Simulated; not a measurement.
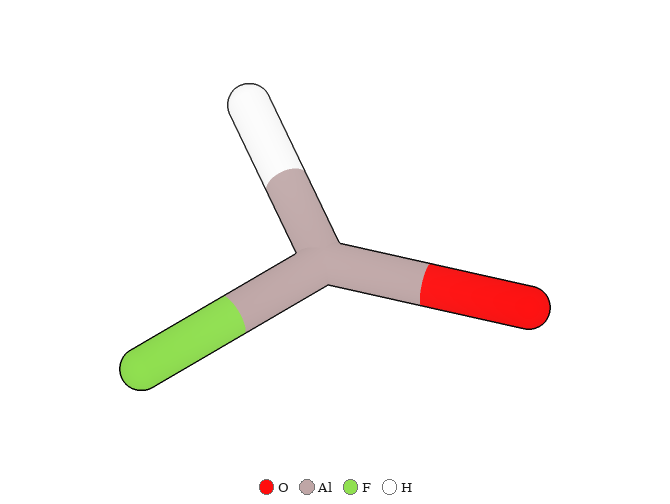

Simulated data, not a measurement (program: the program).

Stick drawing of a structure.

The species has charge −1 and is a spin singlet.

Give the formula.

AlFHO⁻, 4 atoms: 1 aluminium, 1 fluorine, 1 hydrogen and 1 oxygen.

Count the bonded pairs by element.

1 Al–O, 1 Al–F, 1 Al–H.

What is the point group of this geometry?

Cs.

How many atoms are distinct by symmetry?

4: 1 O, 1 Al, 1 F, 1 H.

Write the SMILES.

[O-][AlH][F]

Run time: the PBE0-D4/def2-TZVPD relaxation behind this (4 atoms in its input) needed 9.5 s of wall time on 2 threads of Intel Xeon 6975P-C. The host was shared with other jobs. The program was a development build.
